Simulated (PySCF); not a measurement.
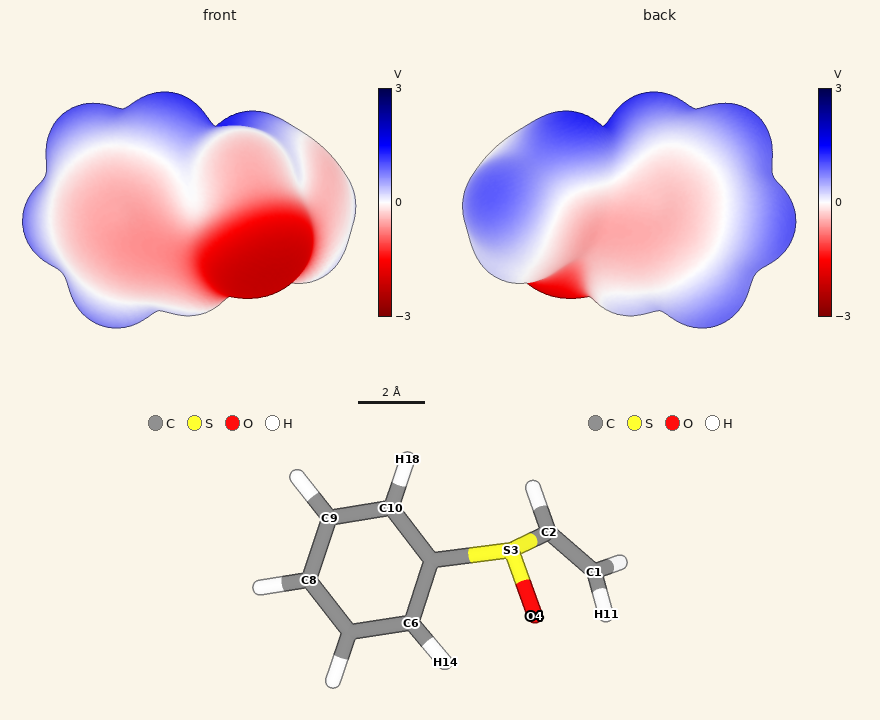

The picture shows: C8H8OS. The molecular electrostatic potential painted on the density surface at 0.001 e/bohr³, seen from the front and from behind; red is negative and blue positive. The bare structure is drawn below in the same view.

Geometry: PBE0-D3(BJ)/def2-SVP.

Theory: PySCF, wB97X-D/pcSseg-1, SCF density, in a chloroform solvent model, non-relativistic.

Input

```
{"job": {"xc": "wB97X-D", "basis": "pcSseg-1", "solvent": "chloroform", "kind": "nmr", "pop": true}, "charge": 0, "multiplicity": 1}
C      3.608939     0.173470    -0.383658
C      2.329951     0.349591    -0.694471
S      1.295337     1.269292     0.458067
O      2.125103     1.468795     1.694017
C      0.162151    -0.101306     0.798647
C      0.396977    -0.857719     1.940827
C     -0.476162    -1.899660     2.245273
C     -1.568888    -2.163944     1.417976
C     -1.799897    -1.382284     0.285870
C     -0.935300    -0.333966    -0.026025
H      3.979287     0.552811     0.575305
H      4.294354    -0.348235    -1.055900
H      1.844497     0.026539    -1.620452
H      1.255956    -0.602742     2.567759
H     -0.305461    -2.508258     3.136505
H     -2.252792    -2.980017     1.662776
H     -2.663793    -1.582251    -0.351788
H     -1.118770     0.298279    -0.899643
```

Launched as:

```sh
OMP_NUM_THREADS=1 python ens_run.py task.json out
```

**Where is the surface potential most negative and most positive?**

The most negative region (about −2.2 V) lies over O4, the most positive (about +1.3 V) over C2, S3, H13 and H18. O4 is a likely acceptor of a hydrogen bond.

**How polar is the molecule by this calculation?**

Its dipole moment is 4.77 D.

Run time: the wB97X-D/pcSseg-1 NMR shielding run behind this (18 atoms in its input) took 51 s (wall time) on one thread of Arm Neoverse V2, with a peak memory of 1.2 GiB. The host was shared with other jobs.
